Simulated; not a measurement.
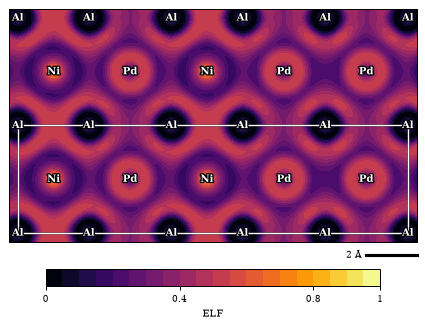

*Al$_{5}$Ni$_{2}$Pd$_{3}$. ELF on the (11̄0) plane of the conventional cell.*

Space group P4/mmm; a structure generated by program, which may or may not match a known phase; computed pressure about −5 GPa in this cell; computed without spin polarisation.

The calculation used an electronic-structure code, DFT PBEsol, scalar-relativistic, plane waves, PAW.

Core electrons are frozen (PAW), and the valence fields are smoothed inside the atomic spheres.

Q: Read the bonding off the picture.

A:
- Atoms in the plane: Al, Ni and Pd.
- Al–Ni (2.52 Å): the ELF is about 0.40 at the midpoint.
- Al–Pd (2.65 Å): the ELF is about 0.35 at the midpoint (no localised pair shows between them).
- Al–Al (2.79 Å): the ELF reaches about 0.55 near the midpoint.
- Ni–Pd (3.00 Å): the ELF is about 0.25 at the midpoint; no localised pair shows between them.
- The features right at Ni and Pd lie inside the PAW spheres, where the map follows smoothed inner orbitals and isn't to be read closely.

Q: Does the calculation make it a metal, or give it a gap?

A: It is metallic or semimetallic at this level of theory: no gap opens.

Time and hardware: the PBEsol single point behind this (10 atoms in its input) took 1.7 min on 4 threads of Intel Xeon at 2.5 GHz (Skylake/Cascade Lake), with a peak memory of 1.2 GiB. Launch command: `dft run input.yaml --threads 4 --pin off --max-ram 8192MiB --backend cpu --events-out ev --progress --plain --runs-dir out`. The host was shared, and the program was a development build.
